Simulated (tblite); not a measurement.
## CH₆F₂OSi₂: geometry relaxation

The run: geometry relaxation of CH₆F₂OSi₂, SMILES O[Si](F)(F)C[SiH3]. Method and program: GFN2-xTB geometry optimisation, gas phase (tblite 0.8.0).

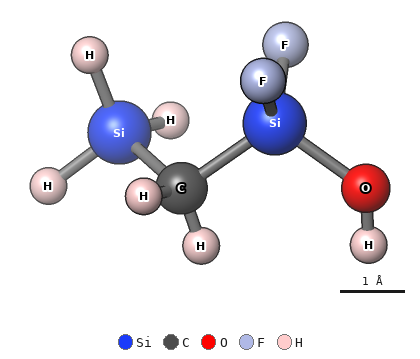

**Figure 1.** The starting structure (ball-and-stick view, seen at a tilt). Bond lengths as drawn: C–H 1.02 to 1.04 Å, C–Si 1.84 to 1.85 Å, F–Si 1.68 Å, H–O 0.97 Å, H–Si 1.40 to 1.45 Å and O–Si 1.76 Å.

### Input file
```
{"job": {"kind": "relax", "xc": "GFN2-xTB", "basis": "xTB"}, "charge": 0, "multiplicity": 1}
Si    -1.298879    -0.357075    -0.042279
C     -0.632821     1.072323     0.902684
Si     0.162080     0.431068     2.442892
O     -0.788089    -0.221132    -1.726100
F     -0.724113    -1.798428     0.609031
F     -2.978357    -0.353990     0.034604
H     -1.400942     1.720752     1.164809
H      0.044226     1.563793     0.324716
H     -0.791041    -0.194348     3.254641
H      1.188916    -0.462064     2.093659
H      0.736045     1.558246     3.146164
H     -0.103129     0.377230    -2.058567
```

The first line tells a small driver script what to run in tblite; the rest is the geometry in Å.

Run as:
```bash
OMP_NUM_THREADS=1 python <driver script> task.json out
```

### Output
```
step      E/eV     max force
  0    -607.35486    2.916
  1    -607.83208    1.684
  2    -608.08733    1.336
  3    -608.14115    0.918
  4    -608.21591    0.705
  5    -608.24299    0.525
  6    -608.26415    0.403
  7    -608.27539    0.303
  8    -608.28304    0.275
  9    -608.28930    0.242
 10    -608.29558    0.205
 11    -608.29953    0.145
 12    -608.30130    0.117
 13    -608.30249    0.109
 14    -608.30460    0.204
 15    -608.30808    0.292
 16    -608.31229    0.286
 17    -608.31527    0.163
 18    -608.31651    0.069
 19    -608.31715    0.072
 20    -608.31822    0.113
 21    -608.31954    0.150
 22    -608.32070    0.118
 23    -608.32148    0.085
 24    -608.32220    0.079
 25    -608.32310    0.098
 26    -608.32412    0.114
 27    -608.32495    0.068
 28    -608.32556    0.073
 29    -608.32626    0.069
 30    -608.32750    0.135
 31    -608.32941    0.167
 32    -608.33128    0.152
 33    -608.33249    0.162
 34    -608.32884    0.549
 35    -608.33389    0.102
 36    -608.33445    0.082
 37    -608.33643    0.140
 38    -608.33718    0.090
 39    -608.33843    0.135
 40    -608.33962    0.087
 41    -608.34038    0.113
 42    -608.34113    0.062
 43    -608.34180    0.073
 44    -608.34262    0.069
 45    -608.34347    0.088
 46    -608.34445    0.058
 47    -608.34510    0.108
 48    -608.34522    0.172
 49    -608.34571    0.049
 50    -608.34590    0.050
 51    -608.34660    0.078
 52    -608.34727    0.103
 53    -608.34820    0.114
 54    -608.34900    0.101
 55    -608.34988    0.088
 56    -608.35099    0.081
 57    -608.35160    0.283
 58    -608.35234    0.128
 59    -608.35305    0.046
 60    -608.35324    0.083
 61    -608.35339    0.089
 62    -608.35359    0.087
 63    -608.35400    0.085
 64    -608.35470    0.082
 65    -608.35578    0.059
 66    -608.35670    0.125
 67    -608.35333    0.632
 68    -608.35703    0.177
 69    -608.35708    0.142
 70    -608.35813    0.089
 71    -608.35856    0.065
 72    -608.35952    0.285
 73    -608.36077    0.187
 74    -608.36224    0.152
 75    -608.36280    0.141
 76    -608.36540    0.252
 77    -608.36774    0.481
 78    -608.37115    0.164
 79    -608.37374    0.534
 80    -608.37841    0.220
 81    -608.38188    0.286
 82    -608.38797    0.438
 83    -608.39429    0.137
 84    -608.38699    1.124
 85    -608.40071    0.112
 86    -608.40358    0.105
 87    -608.39748    1.079
 88    -608.40854    0.085
 89    -608.41105    0.088
 90    -608.40343    1.100
 91    -608.41569    0.077
 92    -608.41779    0.080
 93    -608.41990    0.483
 94    -608.42190    0.093
 95    -608.42253    0.063
 96    -608.42309    0.036
 97    -608.42324    0.032
 98    -608.42351    0.026
 99    -608.42384    0.035
100    -608.42400    0.042
101    -608.42414    0.053
102    -608.42427    0.057
103    -608.42440    0.049
104    -608.42452    0.030
105    -608.42462    0.024
106    -608.42473    0.026
107    -608.42488    0.034
108    -608.42503    0.035
109    -608.42514    0.028
110    -608.42520    0.026
111    -608.42524    0.036
112    -608.42528    0.031
113    -608.42534    0.030
114    -608.42539    0.026
115    -608.42543    0.024
116    -608.42549    0.027
117    -608.42559    0.033
118    -608.42572    0.041
119    -608.42586    0.046
120    -608.42605    0.048
121    -608.42633    0.051
122    -608.42677    0.060
123    -608.42752    0.084
124    -608.42870    0.125
125    -608.42990    0.080
126    -608.43057    0.118
127    -608.43130    0.050
128    -608.43213    0.052
129    -608.43324    0.133
130    -608.43397    0.053
131    -608.43466    0.056
132    -608.43531    0.103
133    -608.43571    0.055
134    -608.43609    0.040
135    -608.43674    0.049
136    -608.43713    0.045
137    -608.43750    0.033
138    -608.43769    0.021
139    -608.43775    0.018
140    -608.43780    0.021
141    -608.43786    0.021
142    -608.43793    0.020
143    -608.43799    0.019
144    -608.43804    0.016
145    -608.43806    0.012
146    -608.43808    0.011
147    -608.43809    0.010
148    -608.43811    0.013
149    -608.43815    0.014
150    -608.43817    0.013
151    -608.43819    0.014
152    -608.43821    0.018
153    -608.43824    0.021
154    -608.43829    0.023
155    -608.43837    0.026
156    -608.43848    0.024
157    -608.43859    0.022
158    -608.43866    0.018
159    -608.43874    0.031
160    -608.43880    0.026
161    -608.43889    0.020
162    -608.43894    0.023
163    -608.43908    0.032
164    -608.43918    0.028
165    -608.43924    0.016
166    -608.43927    0.013
167    -608.43930    0.013
168    -608.43933    0.014
169    -608.43935    0.008
170    -608.43935    0.004
```

### Trajectory as extended XYZ (Å, eV, eV/Å), 18 of the 26 frames kept, from step=0 to step=170
```
12
Properties=species:S:1:pos:R:3:forces:R:3 step=0 energy=-607.35486
Si   -1.2989   -0.3571   -0.0423   -0.3280  -1.2120  -2.6320
C    -0.6328    1.0723    0.9027   -0.8660  -1.7040   0.5490
Si    0.1621    0.4311    2.4429    0.6670   0.8250   0.6880
O    -0.7881   -0.2211   -1.7261   -0.8020  -0.3860   2.4080
F    -0.7241   -1.7984    0.6090   -0.9960   1.6210  -1.0810
F    -2.9784   -0.3540    0.0346    2.1460  -0.3350  -0.2220
H    -1.4009    1.7208    1.1648   -1.3110   1.2180   0.3620
H     0.0442    1.5638    0.3247    1.8480   1.5300  -1.4680
H    -0.7910   -0.1943    3.2546   -1.0290  -0.6540   0.8770
H     1.1889   -0.4621    2.0937    1.0360  -0.8390  -0.2960
H     0.7360    1.5582    3.1462    0.1610   0.3510   0.2050
H    -0.1031    0.3772   -2.0586   -0.5260  -0.4150   0.6090
12
Properties=species:S:1:pos:R:3:forces:R:3 step=7 energy=-608.27539
Si   -1.2720   -0.3175   -0.1227   -0.1050  -0.1980   0.0090
C    -0.6236    1.0891    0.9149   -0.0750  -0.1120  -0.1200
Si    0.1956    0.4336    2.5011    0.0480   0.0580   0.0700
O    -0.8515   -0.2978   -1.6762    0.0360   0.0890  -0.0310
F    -0.8290   -1.7321    0.4740   -0.0030  -0.0890  -0.0740
F    -2.8579   -0.4355   -0.0311   -0.1050  -0.0220  -0.1030
H    -1.4434    1.7622    1.1526    0.0750   0.0850   0.0680
H     0.0881    1.6426    0.3098    0.1230   0.2370   0.1420
H    -0.8317   -0.2256    3.3143    0.1310   0.0590  -0.0120
H     1.2565   -0.5011    2.0989   -0.0550   0.1000   0.1240
H     0.7633    1.6053    3.1828    0.0000  -0.0900   0.0370
H    -0.1805    0.3132   -1.9719   -0.0700  -0.1170  -0.1090
12
Properties=species:S:1:pos:R:3:forces:R:3 step=21 energy=-608.31954
Si   -1.2846   -0.3178   -0.1546    0.0180   0.0370  -0.0170
C    -0.6200    1.0629    0.9312    0.0380   0.0380   0.0260
Si    0.2137    0.4557    2.5432   -0.0570   0.0770  -0.1150
O    -0.9178   -0.2749   -1.7213   -0.0750  -0.0090   0.0120
F    -0.8544   -1.7558    0.3981    0.0180  -0.0080  -0.0200
F    -2.8755   -0.4330   -0.1202    0.0130   0.0230   0.0160
H    -1.4293    1.7449    1.1921   -0.0120  -0.0540   0.0110
H     0.0956    1.6662    0.3709    0.0200  -0.0270   0.0170
H    -0.7869   -0.1969    3.3774   -0.0340  -0.0380   0.0560
H     1.3001   -0.4541    2.1936    0.0570  -0.0500   0.0010
H     0.7736    1.6199    3.2378   -0.0230   0.0240  -0.0150
H    -0.2007    0.2193   -2.1019    0.0390  -0.0120   0.0270
12
Properties=species:S:1:pos:R:3:forces:R:3 step=28 energy=-608.32556
Si   -1.2819   -0.3105   -0.1706   -0.0070   0.0150   0.0080
C    -0.6108    1.0523    0.9315    0.0020  -0.0180   0.0290
Si    0.2112    0.4531    2.5478    0.0080   0.0070   0.0020
O    -0.9676   -0.2438   -1.7474    0.0150   0.0480   0.0150
F    -0.8386   -1.7527    0.3652   -0.0100  -0.0010  -0.0360
F    -2.8730   -0.3980   -0.1201   -0.0010  -0.0300   0.0420
H    -1.4360    1.7102    1.2046    0.0450   0.0400  -0.0420
H     0.1084    1.6660    0.3866   -0.0640  -0.0040   0.0200
H    -0.7733   -0.1968    3.4094   -0.0080  -0.0190  -0.0250
H     1.3193   -0.4463    2.2270    0.0000  -0.0190  -0.0050
H     0.7464    1.6384    3.2259   -0.0010   0.0270   0.0000
H    -0.1903    0.1645   -2.1135    0.0210  -0.0460  -0.0090
12
Properties=species:S:1:pos:R:3:forces:R:3 step=42 energy=-608.34113
Si   -1.2911   -0.2832   -0.1747   -0.0080  -0.0100  -0.0110
C    -0.6066    1.0532    0.9478   -0.0320   0.0120  -0.0200
Si    0.2049    0.4622    2.5657    0.0350  -0.0330   0.0150
O    -1.0278   -0.0866   -1.7502    0.0120   0.0070  -0.0420
F    -0.8050   -1.7526    0.2411    0.0530   0.0070   0.0310
F    -2.8733   -0.4170   -0.0635   -0.0250   0.0130  -0.0070
H    -1.4177    1.7288    1.2156   -0.0360   0.0240  -0.0140
H     0.1094    1.6590    0.3924    0.0310   0.0050   0.0320
H    -0.7698   -0.2276    3.4089   -0.0040   0.0320  -0.0130
H     1.3280   -0.4243    2.2631    0.0240  -0.0240  -0.0230
H     0.7174    1.6662    3.2279   -0.0120  -0.0020   0.0480
H    -0.1544   -0.0417   -2.1279   -0.0380  -0.0310   0.0040
12
Properties=species:S:1:pos:R:3:forces:R:3 step=49 energy=-608.34571
Si   -1.2967   -0.2705   -0.1775    0.0140   0.0220   0.0100
C    -0.6131    1.0621    0.9535    0.0160   0.0090   0.0020
Si    0.2080    0.4617    2.5678   -0.0230   0.0050  -0.0060
O    -1.0411   -0.0437   -1.7518    0.0040  -0.0280   0.0170
F    -0.7622   -1.7307    0.2184    0.0080   0.0260   0.0090
F    -2.8767   -0.4322   -0.0611    0.0180   0.0070   0.0130
H    -1.4180    1.7503    1.2116    0.0080  -0.0150   0.0080
H     0.1171    1.6554    0.4024    0.0020   0.0240   0.0050
H    -0.7813   -0.2210    3.3983    0.0050  -0.0220   0.0030
H     1.3362   -0.4163    2.2490   -0.0260  -0.0020  -0.0010
H     0.7141    1.6487    3.2685   -0.0130  -0.0110  -0.0140
H    -0.1725   -0.1275   -2.1329   -0.0130  -0.0150  -0.0450
12
Properties=species:S:1:pos:R:3:forces:R:3 step=63 energy=-608.35400
Si   -1.2604   -0.2234   -0.1770   -0.0070  -0.0160  -0.0070
C    -0.6053    1.1165    0.9593    0.0030   0.0020  -0.0220
Si    0.1789    0.4541    2.5661    0.0250  -0.0300   0.0140
O    -1.0493   -0.0197   -1.7601    0.0800   0.0080  -0.0270
F    -0.6549   -1.6579    0.2142    0.0030  -0.0180  -0.0060
F    -2.8283   -0.4451    0.0005   -0.0210   0.0060   0.0210
H    -1.4133    1.7995    1.2176   -0.0130  -0.0090  -0.0060
H     0.1360    1.7164    0.4325    0.0070   0.0140   0.0000
H    -0.8120   -0.2682    3.3606   -0.0170   0.0000  -0.0070
H     1.2969   -0.4225    2.2127    0.0090   0.0010   0.0230
H     0.6835    1.6033    3.3225    0.0010   0.0280   0.0060
H    -0.2579   -0.3166   -2.2028   -0.0710   0.0140   0.0110
12
Properties=species:S:1:pos:R:3:forces:R:3 step=70 energy=-608.35813
Si   -1.2324   -0.2022   -0.1844    0.0190  -0.0120   0.0120
C    -0.5937    1.1395    0.9591    0.0130  -0.0100   0.0060
Si    0.1693    0.4554    2.5709    0.0050  -0.0030  -0.0010
O    -1.0342    0.0218   -1.7670   -0.0150   0.0640   0.0600
F    -0.5995   -1.6335    0.1765    0.0070  -0.0210  -0.0160
F    -2.7895   -0.4524    0.0625    0.0010  -0.0050  -0.0330
H    -1.4204    1.8038    1.2096    0.0260   0.0050   0.0270
H     0.1456    1.7575    0.4521    0.0040  -0.0100  -0.0210
H    -0.8519   -0.2874    3.3069    0.0080   0.0140   0.0270
H     1.3038   -0.4111    2.2474   -0.0050  -0.0140  -0.0180
H     0.6720    1.5805    3.3667   -0.0550   0.0250  -0.0160
H    -0.3552   -0.4356   -2.2540   -0.0080  -0.0330  -0.0280
12
Properties=species:S:1:pos:R:3:forces:R:3 step=84 energy=-608.38699
Si   -1.1080   -0.1978   -0.2017   -0.0060  -0.0120   0.1050
C    -0.5155    1.1340    0.9609   -0.0420   0.0440   0.0040
Si    0.1436    0.4631    2.6151    0.0070   0.0680   0.0060
O    -0.8743    0.1749   -1.7461   -0.0060  -0.8580  -0.7270
F    -0.4528   -1.6339    0.0751    0.0880  -0.0990  -0.0290
F    -2.6388   -0.5575    0.1058   -0.0860  -0.0090  -0.0920
H    -1.3596    1.7740    1.2028   -0.0710   0.1340  -0.0660
H     0.2202    1.7609    0.4657    0.0700   0.0270   0.0450
H    -0.9222   -0.2879    3.2678   -0.0380  -0.0840   0.0580
H     1.3124   -0.3735    2.3686    0.0700  -0.0290   0.0310
H     0.4842    1.6191    3.4525    0.0530  -0.0140  -0.0230
H    -0.8754   -0.5390   -2.4203   -0.0370   0.8310   0.6870
12
Properties=species:S:1:pos:R:3:forces:R:3 step=91 energy=-608.41569
Si   -1.1138   -0.2129   -0.1954    0.0040  -0.0280   0.0340
C    -0.5251    1.1293    0.9646   -0.0140   0.0020   0.0210
Si    0.1438    0.4678    2.6264   -0.0570   0.0160  -0.0480
O    -0.8538    0.1693   -1.7345    0.0030  -0.0320   0.0220
F    -0.4507   -1.6456    0.0908    0.0440  -0.0340  -0.0180
F    -2.6537   -0.5902    0.0493   -0.0030   0.0260  -0.0430
H    -1.3585    1.7962    1.1819    0.0170   0.0370  -0.0490
H     0.2357    1.7296    0.4681   -0.0150   0.0050   0.0500
H    -0.9131   -0.2854    3.3024    0.0300  -0.0310  -0.0030
H     1.3179   -0.3665    2.3675   -0.0130   0.0210   0.0510
H     0.4936    1.6261    3.4577    0.0440  -0.0150  -0.0380
H    -0.9084   -0.4814   -2.4327   -0.0380   0.0330   0.0210
12
Properties=species:S:1:pos:R:3:forces:R:3 step=105 energy=-608.42462
Si   -1.0809   -0.2349   -0.1953   -0.0090  -0.0080  -0.0070
C    -0.5190    1.1164    0.9668    0.0040  -0.0140  -0.0180
Si    0.1238    0.4746    2.6435    0.0010   0.0080  -0.0110
O    -0.8219    0.1707   -1.7275   -0.0040  -0.0080  -0.0110
F    -0.4044   -1.6623    0.0846    0.0020   0.0030  -0.0010
F    -2.6266   -0.6160    0.0064   -0.0050  -0.0140   0.0110
H    -1.3505    1.7989    1.1398    0.0240   0.0000   0.0010
H     0.2634    1.6996    0.4845   -0.0030   0.0180   0.0150
H    -0.9166   -0.3007    3.3190    0.0010   0.0140   0.0010
H     1.3148   -0.3463    2.4262   -0.0010  -0.0070   0.0050
H     0.4811    1.6485    3.4480   -0.0110  -0.0070   0.0040
H    -1.0493   -0.4122   -2.4499    0.0020   0.0160   0.0090
12
Properties=species:S:1:pos:R:3:forces:R:3 step=112 energy=-608.42528
Si   -1.0692   -0.2379   -0.1975    0.0040   0.0000  -0.0010
C    -0.5087    1.1169    0.9620   -0.0070   0.0000  -0.0090
Si    0.1200    0.4759    2.6433    0.0040  -0.0040   0.0040
O    -0.8218    0.1668   -1.7323   -0.0250   0.0010   0.0170
F    -0.3807   -1.6600    0.0810    0.0020   0.0070  -0.0030
F    -2.6102   -0.6328    0.0180    0.0140   0.0000  -0.0010
H    -1.3409    1.7979    1.1357    0.0010   0.0040  -0.0120
H     0.2731    1.7059    0.4863    0.0040  -0.0070  -0.0030
H    -0.9311   -0.2943    3.3066   -0.0080  -0.0010   0.0100
H     1.3098   -0.3494    2.4394    0.0040  -0.0040   0.0050
H     0.4656    1.6473    3.4560    0.0000   0.0000  -0.0010
H    -1.0920   -0.3999   -2.4523    0.0080   0.0040  -0.0060
12
Properties=species:S:1:pos:R:3:forces:R:3 step=126 energy=-608.43057
Si   -1.0276   -0.2595   -0.2022   -0.0170  -0.0070  -0.0440
C    -0.4479    1.1092    0.9322    0.0140  -0.0250   0.0350
Si    0.0761    0.4859    2.6587   -0.0220  -0.0200   0.0120
O    -0.9899    0.2213   -1.7361    0.0190  -0.0090   0.1150
F    -0.1944   -1.6239   -0.0422   -0.0700   0.0890  -0.0340
F    -2.5037   -0.7736    0.1700    0.0960  -0.0020  -0.0280
H    -1.2529    1.8351    1.0476    0.0390  -0.0120  -0.0100
H     0.3825    1.6395    0.4682   -0.0210  -0.0040   0.0230
H    -1.0340   -0.2364    3.2815    0.0050   0.0010  -0.0100
H     1.2510   -0.3811    2.5524   -0.0250   0.0150  -0.0250
H     0.4104    1.6537    3.4814    0.0030   0.0200  -0.0310
H    -1.2559   -0.3339   -2.4651   -0.0200  -0.0440  -0.0040
12
Properties=species:S:1:pos:R:3:forces:R:3 step=133 energy=-608.43571
Si   -0.9931   -0.2644   -0.2067    0.0430  -0.0080   0.0100
C    -0.3942    1.1013    0.9182   -0.0180  -0.0070   0.0000
Si    0.0272    0.4939    2.6765    0.0020  -0.0290  -0.0250
O    -1.1178    0.2551   -1.7198   -0.0050   0.0530   0.0110
F    -0.0554   -1.5645   -0.1666    0.0020  -0.0150  -0.0080
F    -2.3817   -0.9050    0.2748   -0.0110   0.0020  -0.0120
H    -1.1610    1.8709    0.9811   -0.0120   0.0200   0.0030
H     0.4776    1.5757    0.4703    0.0040  -0.0020   0.0460
H    -1.1176   -0.2043    3.2644    0.0100   0.0360  -0.0140
H     1.1815   -0.4029    2.6169    0.0040   0.0060   0.0040
H     0.3558    1.6770    3.4794    0.0000  -0.0040  -0.0030
H    -1.4074   -0.2964   -2.4423   -0.0180  -0.0510  -0.0110
12
Properties=species:S:1:pos:R:3:forces:R:3 step=147 energy=-608.43809
Si   -0.9554   -0.2639   -0.2168   -0.0020   0.0000  -0.0030
C    -0.3610    1.1023    0.9099   -0.0050  -0.0050  -0.0030
Si   -0.0032    0.4964    2.6819    0.0040  -0.0040  -0.0020
O    -1.2129    0.2681   -1.7098    0.0050   0.0060   0.0000
F     0.0443   -1.5173   -0.2622    0.0020   0.0000   0.0010
F    -2.2837   -0.9815    0.3260    0.0070   0.0000   0.0030
H    -1.1089    1.8923    0.9418   -0.0090   0.0020   0.0040
H     0.5395    1.5517    0.4950   -0.0010  -0.0020  -0.0020
H    -1.1824   -0.1663    3.2376    0.0020   0.0070   0.0000
H     1.1386   -0.4179    2.6623   -0.0060  -0.0070   0.0030
H     0.3246    1.6779    3.4872    0.0040   0.0040   0.0010
H    -1.5256   -0.3052   -2.4068   -0.0010  -0.0010  -0.0020
12
Properties=species:S:1:pos:R:3:forces:R:3 step=154 energy=-608.43829
Si   -0.9513   -0.2660   -0.2189   -0.0080  -0.0030   0.0040
C    -0.3587    1.1005    0.9078    0.0110  -0.0100   0.0120
Si   -0.0055    0.4990    2.6828    0.0040   0.0070   0.0090
O    -1.2289    0.2734   -1.7056   -0.0010  -0.0090  -0.0090
F     0.0602   -1.5091   -0.2809    0.0050  -0.0010  -0.0010
F    -2.2656   -1.0002    0.3352    0.0030   0.0000  -0.0030
H    -1.1046    1.8925    0.9357   -0.0070   0.0030   0.0060
H     0.5441    1.5453    0.4935    0.0050   0.0100  -0.0020
H    -1.1923   -0.1488    3.2385   -0.0110   0.0020   0.0060
H     1.1241   -0.4310    2.6757   -0.0060   0.0050  -0.0090
H     0.3314    1.6801    3.4873    0.0020  -0.0120  -0.0200
H    -1.5389   -0.2993   -2.4048    0.0030   0.0080   0.0080
12
Properties=species:S:1:pos:R:3:forces:R:3 step=168 energy=-608.43933
Si   -0.9397   -0.2686   -0.2204    0.0000   0.0000  -0.0010
C    -0.3744    1.1038    0.9130   -0.0040   0.0020  -0.0050
Si   -0.0118    0.4992    2.6836   -0.0060  -0.0120   0.0050
O    -1.2387    0.2756   -1.7011    0.0010  -0.0020  -0.0050
F     0.1073   -1.4813   -0.2966   -0.0010  -0.0020  -0.0040
F    -2.2299   -1.0440    0.3332   -0.0010  -0.0020   0.0010
H    -1.1358    1.8810    0.9470    0.0040   0.0030  -0.0020
H     0.5195    1.5680    0.4998   -0.0020   0.0040   0.0030
H    -1.2245   -0.0697    3.2713    0.0040   0.0040   0.0010
H     1.0597   -0.4957    2.6603    0.0040  -0.0030  -0.0010
H     0.4161    1.6667    3.4611    0.0010   0.0080   0.0060
H    -1.5340   -0.2985   -2.4050    0.0000   0.0000   0.0020
12
Properties=species:S:1:pos:R:3:forces:R:3 step=170 energy=-608.43935
Si   -0.9392   -0.2687   -0.2213    0.0000  -0.0010   0.0000
C    -0.3748    1.1033    0.9133    0.0000  -0.0010   0.0000
Si   -0.0118    0.4991    2.6845   -0.0010  -0.0020  -0.0010
O    -1.2389    0.2759   -1.7018    0.0030  -0.0010   0.0010
F     0.1077   -1.4815   -0.2985    0.0010   0.0000  -0.0040
F    -2.2285   -1.0459    0.3321   -0.0020   0.0010   0.0010
H    -1.1361    1.8807    0.9466    0.0020   0.0020   0.0000
H     0.5194    1.5679    0.5016   -0.0020   0.0020  -0.0020
H    -1.2249   -0.0673    3.2730    0.0000   0.0010   0.0040
H     1.0590   -0.4966    2.6609    0.0010  -0.0010   0.0000
H     0.4179    1.6674    3.4610   -0.0020   0.0000   0.0010
H    -1.5357   -0.2980   -2.4053   -0.0010  -0.0010   0.0000
```

### Summary

- outcome: converged
- total energy: −608.4394 eV
- hardware: 1 CPU thread, shared host
- wall time: 2.6 s
- peak memory: 0.18 GiB

Hardware: one thread of Arm Neoverse V2. The machine was shared with other jobs.
